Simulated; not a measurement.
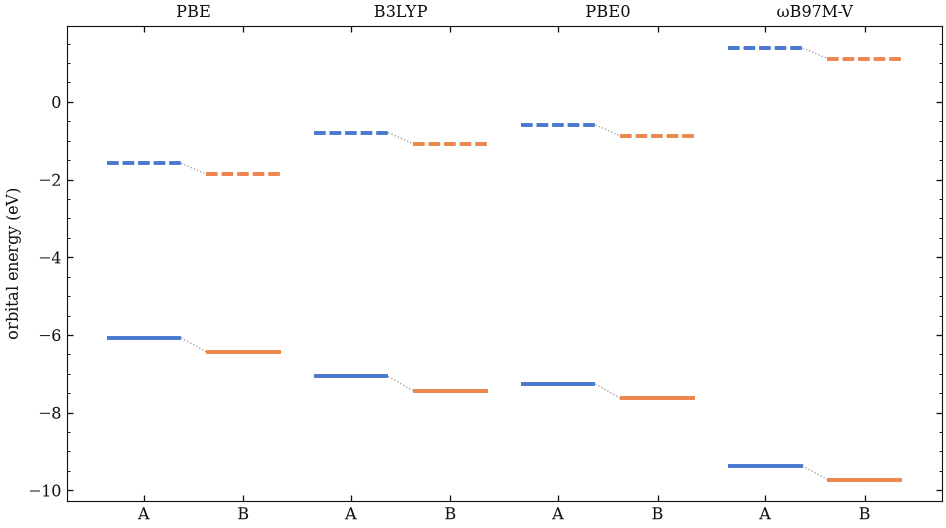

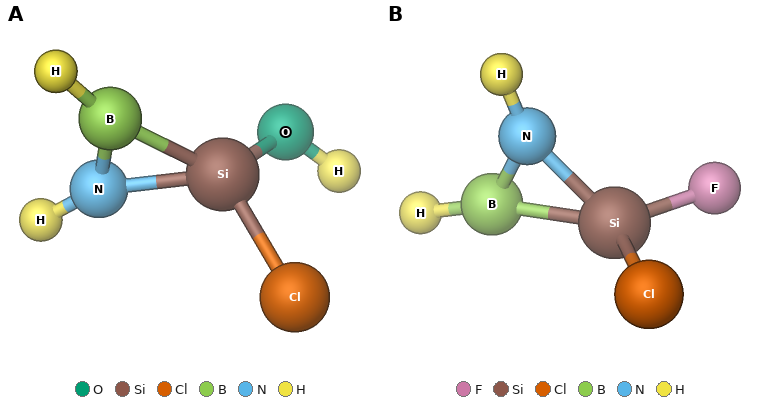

One change: A, BSiNH₃OCl (SMILES O[Si@@]1(Cl)BN1), becomes B, BSiNH₂ClF (SMILES F[Si@]1(Cl)BN1). OH on Si is replaced by F. HOMO (solid) and LUMO (dashed) computed in def2-TZVPP at PBE0-D4/def2-TZVP geometries, both minima by their frequencies, gas phase. Empty levels above zero depend strongly on the basis.

**What does the change do to HOMO and LUMO?**

PBE: the HOMO falls by 0.36 eV, the LUMO falls by 0.28 eV, and the separation goes from 4.49 to 4.57 eV. B3LYP: the HOMO falls by 0.37 eV, the LUMO falls by 0.29 eV, and the separation goes from 6.28 to 6.36 eV. PBE0: the HOMO falls by 0.37 eV, the LUMO falls by 0.29 eV, and the separation goes from 6.67 to 6.75 eV. ωB97M-V: the HOMO falls by 0.36 eV, the LUMO falls by 0.27 eV, and the separation goes from 10.75 to 10.84 eV.

**Do the functionals agree on the effect?**

They agree on the direction for both levels; the HOMO shift lies between −0.37 and −0.36 eV and the LUMO shift between −0.29 and −0.27 eV, while the separations themselves differ by up to 6.3 eV between functionals.
